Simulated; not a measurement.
# Counting the atoms in a cell of AlGa₃As₄

AlGa₃As₄ in the cubic space group P4̄3m, a = 5.669 Å. The picture shows the structure after relaxing cell and atoms with r²SCAN.

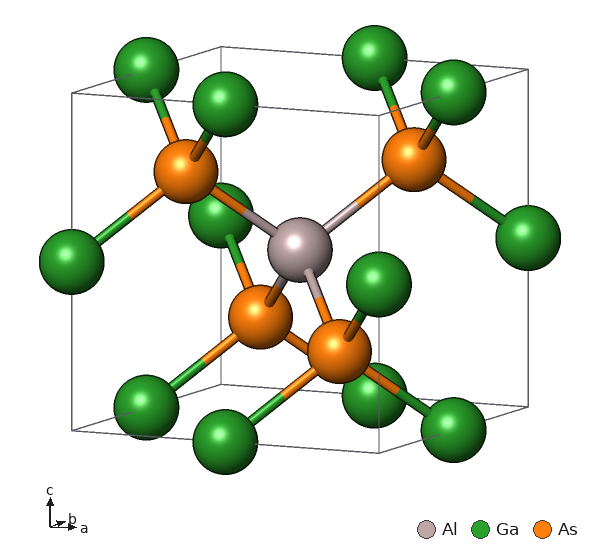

An atom on a face belongs half to this cell, one on an edge a quarter and one at a corner an eighth, since the neighbouring cells share it. That gives:

```
element       place  drawn  share of each  atoms
     Al      inside      1              1      1
     Ga  on an edge     12            1/4      3
     As      inside      4              1      4
```

So the cell holds 1 Al, 3 Ga and 4 As, which is one formula unit of AlGa₃As₄.

Its volume is 182.16 Å³ and the atoms in it weigh 535.84 u, so the density is 535.84 × 1.6605 / 182.16 = 4.88 g/cm³.

This arrangement was built for the calculation; it isn't taken from a measured crystal.

The run (cell relaxation, r2SCAN, AlGa3As4, 8 atoms, k-mesh 4×4×4, cutoff 500 eV) took 38 s on 4 threads of Intel Xeon at 2.50GHz (Skylake/Cascade Lake), shared host.
